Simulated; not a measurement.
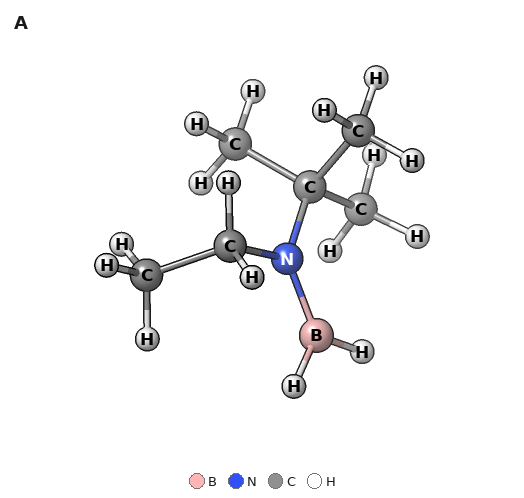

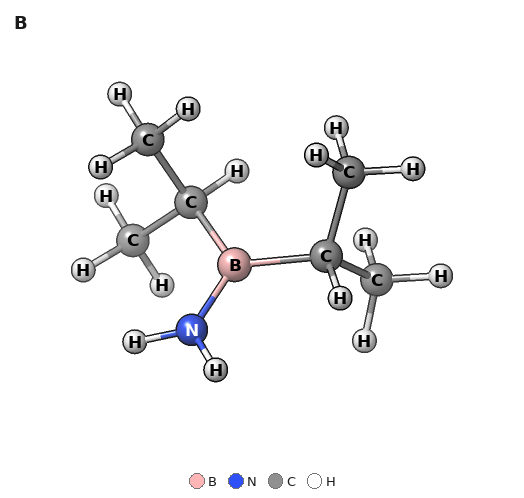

Atoms fade into the background with distance from the viewer. The computed structure is the end point of a PBE0-D4/def2-TZVP optimisation. No frequency run is at hand to confirm it as a minimum.

Q: Are A and B the same structure? If not, how do they differ?

A: No. They are constitutional isomers of C6H16BN: A is BN(CC)C(C)(C)C, B is CC(C)B(N)C(C)C

Cost: of two timed runs behind this (PBE0-D4/def2-TZVP relaxation), the shorter needed 16 s of wall time and the longer 28 s, on one NVIDIA H100 GPU, with 4 threads of AMD EPYC 7R13. Shared hosts and GPUs; development build.
